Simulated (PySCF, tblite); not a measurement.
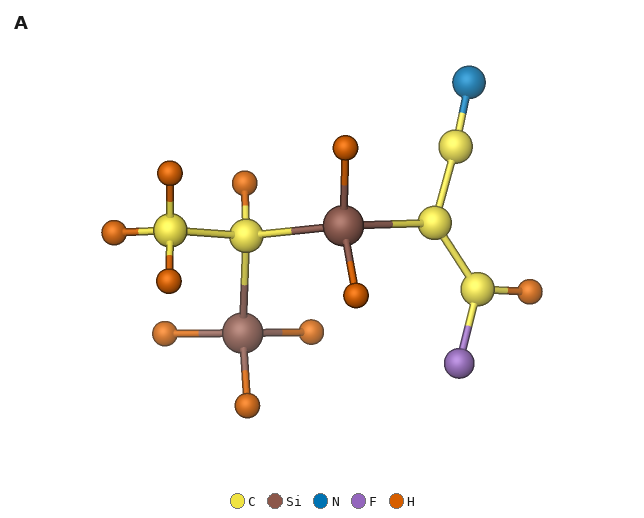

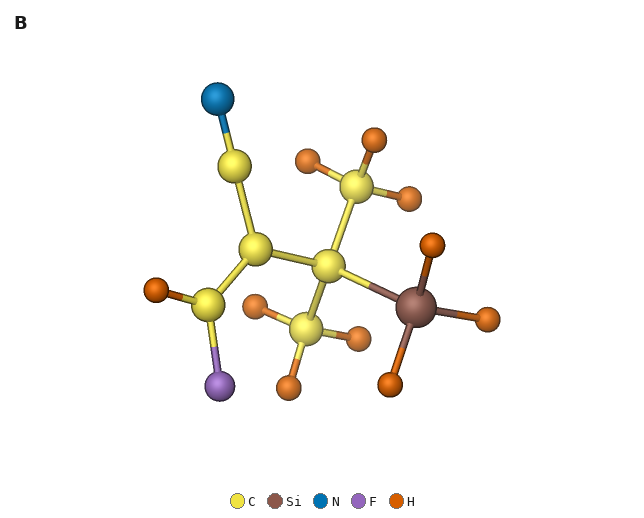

Two related species, optimised with GFN2-xTB; properties computed with PySCF 2.14.0. Both: charge 0, singlet.

> Identify both.

A is C5H10FNSi2 (C[C@H]([SiH3])[SiH2]/C(C#N)=C\F), B is C6H10FNSi (CC(C)([SiH3])/C(C#N)=C\F).

Compare them. With PBE0/pcSseg-1: dipole moment (D), HOMO–LUMO gap (eV), HOMO energy (Kohn–Sham orbital) (eV), shielding of N (ppm), Hirshfeld charge of N (e), IAO charge of N (e). With GFN2-xTB: mean N–C length (Å).

| quantity | A | B |
| --- | --- | --- |
| dipole moment (D) | 2.89 | 2.83 |
| HOMO–LUMO gap (eV) | 6.45 | 6.24 |
| HOMO energy (Kohn–Sham orbital) (eV) | −8.07 | −7.58 |
| shielding of N (ppm) | −59.1 | −56.2 |
| Hirshfeld charge of N (e) | −0.23 | −0.22 |
| IAO charge of N (e) | −0.25 | −0.24 |
| mean N–C length (Å) | 1.148 | 1.146 |

Each is one conformer, and GFN2-xTB frequency runs at these geometries show minima.

The geometry is semi-empirical. Around Si such bond lengths and angles can be off by a tenth of an ångström or more and by several degrees, and values that hang on the shape move with them.

Wall time of the runs with 19 atoms in the input: PBE0/pcSseg-1 NMR shielding in PySCF (2 runs), 21 to 28 s each. They ran on one thread of AMD EPYC 9R45. The times give a sense of scale. The hosts were shared with other jobs, which can slow a run.
